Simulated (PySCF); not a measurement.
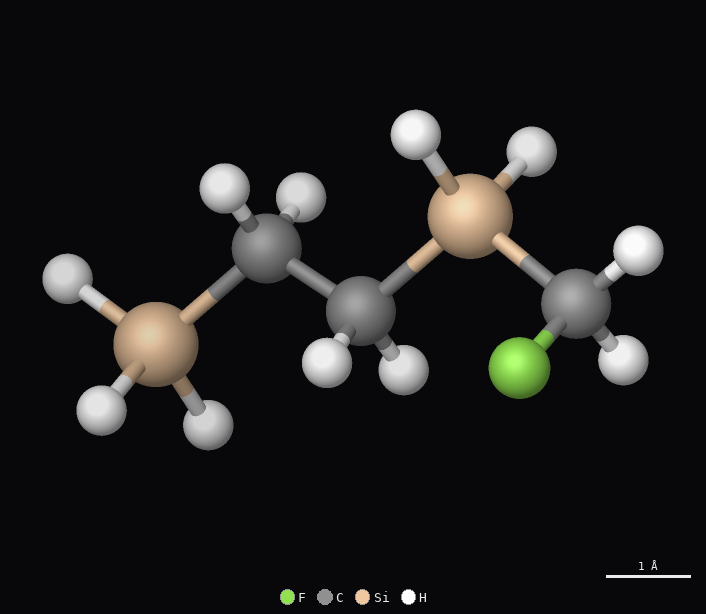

Source: calculation with PySCF.

Ball-and-stick drawing of a structure. Every bond is drawn as one stick, whatever its order.

Description:

The molecule is C₃H₁₁FSi₂. SMILES: `FC[SiH2]CC[SiH3]`. It has no ring. Among its groups: C–F bond, Si–H bond. The point group is C1. Coordination: 3 C tetrahedral; 2 Si tetrahedral.

The PBE0-D3(BJ)/def2-SVP geometry optimisation behind this (17 atoms in its input) took 49 s on one thread (processor not recorded).
